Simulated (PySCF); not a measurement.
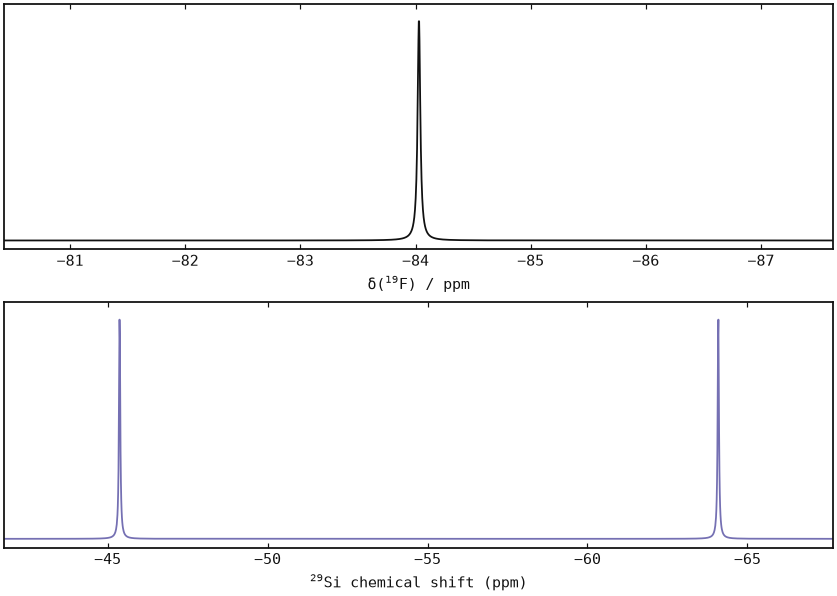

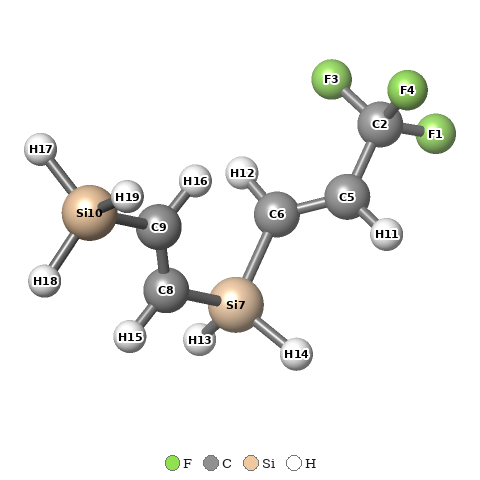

Spectrum and numbered structure of C₅H₉F₃Si₂, SMILES FC(F)(F)/C=C/[SiH2]/C=C/[SiH3]. GIAO shifts, PBE0/pcSseg-1 (IEF-PCM chloroform), PySCF 2.14.0, at a PBE0-D3(BJ)/def2-SVP geometry (no frequency check), against CFCl₃ for ¹⁹F and TMS for ²⁹Si computed at the same level (¹⁹F: this reference is a hard case for the method, so all values can be off together by tens of ppm, and differences between signals are safer). fully decoupled, line heights follow the number of nuclei, widths are arbitrary (no quadrupolar broadening); values of one conformer, averaged over nuclei that symmetry or rotation about single bonds exchange, these motions taken as fast; other conformers aren't averaged in.

**Where does the ¹⁹F line lie?**

At −84.0 ppm (F1, F3 and F4).

**Assign the ²⁹Si signals to the numbered atoms.**

| δ (ppm) | nuclei | atoms |
| --- | --- | --- |
| −45.4 | 1 | Si7 |
| −64.1 | 1 | Si10 |

Run time: the PBE0/pcSseg-1 NMR shielding run behind this (19 atoms in its input) took 57 s of wall time on one thread (processor not recorded).
